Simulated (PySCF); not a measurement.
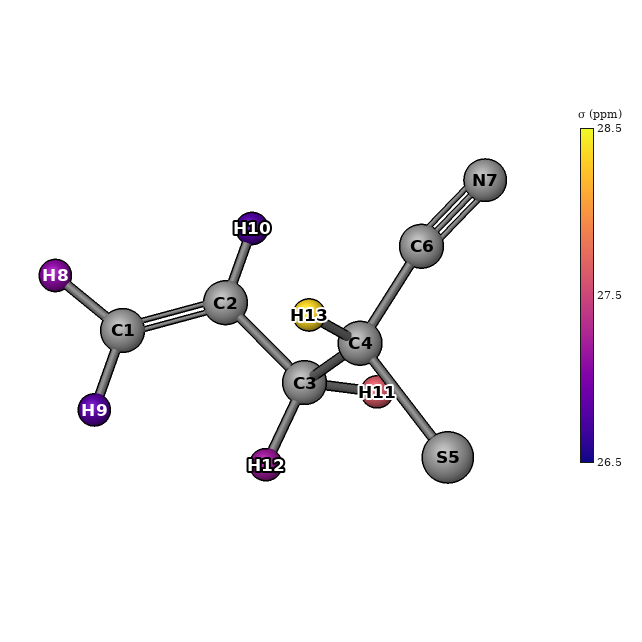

Atoms are coloured by their isotropic NMR shieldings (H only, the others grey). Charge −1, singlet. Geometry: a frame of a GFN2-xTB molecular-dynamics simulation, not a minimum. Properties computed with GIAO PBE0/pcSseg-1 NMR shielding, non-relativistic, gas phase (PySCF 2.14.0).

List the isotropic NMR shieldings of the H atoms.

```tsv
atom	σ (ppm)
H8	27.08
H9	26.82
H10	26.78
H11	27.64
H12	27.19
H13	28.34
```

Time and hardware: the PBE0/pcSseg-1 NMR shielding run behind this (13 atoms in its input) took 37 s on one thread (processor not recorded).
